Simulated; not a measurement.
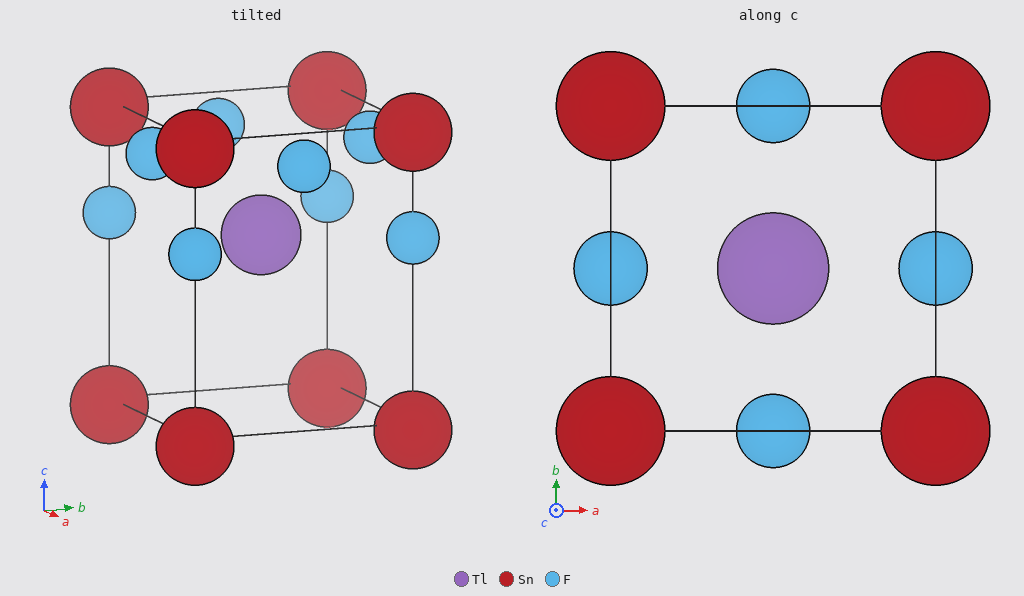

Shown here is a spheres-only view of the crystal, taken slightly off an axis and along the c axis. The conventional unit cell is outlined; an atom on or near a face, edge or corner is repeated at each equivalent position. Cell: a = 4.53 Å, b = 4.53 Å, c = 5.87 Å, α = 90.00°, β = 90.00°, γ = 90.00°.

Its origin is a structure type filled with these elements by a generator (whether the compound takes this form wasn't checked). Earlier steps of the study may have refined or changed the cell and positions. It went into a calculation with the program.

Q: Describe the crystal.

A: The stoichiometry is TlSnF3. It is primitive tetragonal, space group P4mm (No. 99). The cell comprises 1 formula unit: 1 Tl, 1 Sn, 3 F. The neighbours of Sn are five F at about 2.1 to 2.3 Å. F takes two kinds of site: 2c with two Sn in a bent arrangement at about 2.3 Å; 1a with one Sn at about 2.1 Å.

Level of theory and settings: DFT PBE, scalar-relativistic, plane waves, PAW, 420 eV cutoff, 6×6×4 k-mesh, Gaussian smearing of 0.02 eV, no spin polarisation.

Q: Predict the gap.

A: A semiconductor at this level, with a gap of 2.95 eV, indirect.

Q: Give the Bader charge of each element.

A: Tl +0.85 e; Sn +1.53 e; F -0.79 e.

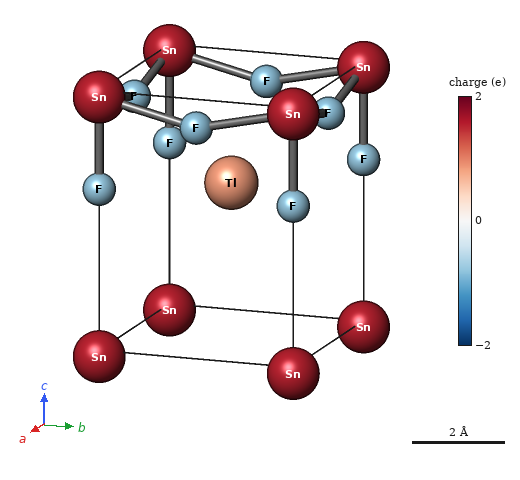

The atoms coloured by those charges. The run's cell of 5 atoms is drawn.

Q: Does the calculation find this structure at rest?

A: Yes. The largest force is 0.01 eV/Å. The pressure is 0.0 GPa, close to zero.

Timing: the PBE single point behind this (5 atoms in its input) took 75 s on one thread of Arm Neoverse V2, with a peak memory of 0.55 GiB. Launch command: `dft run input.yaml --threads 1 --pin off --max-ram 2560MiB --backend cpu --events-out ev --progress --plain --runs-dir out`. The host was shared, so the time is rough. The program was a development build.
